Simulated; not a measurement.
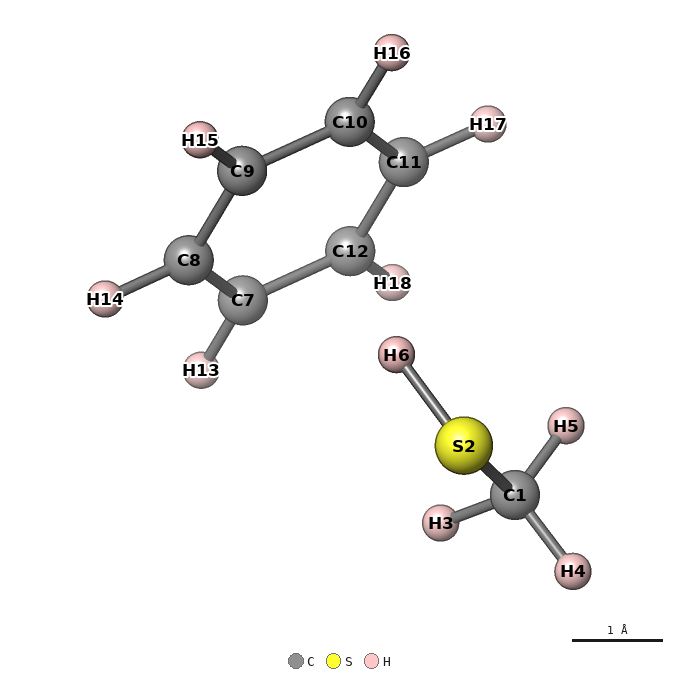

Orthographic view. Atoms fade into the background with distance from the viewer. The geometry was computed by an optimisation with PBE0-D4/def2-TZVP. No frequency run is at hand to confirm it as a minimum.

List the bonded neighbours of every atom.

C1: S2, H3, H4, H5
S2: C1, H6
C7: C8, C12, H13
C8: C7, C9, H14
C9: C8, C10, H15
C10: C9, C11, H16
C11: C10, C12, H17
C12: C7, C11, H18
(terminal hydrogens appear only as neighbours)

Run time: the PBE0-D4/def2-TZVP relaxation behind this (18 atoms in its input) needed 27 s on one NVIDIA H100 GPU, with 4 threads (processor not recorded). The GPU was shared, and the program was a development build.
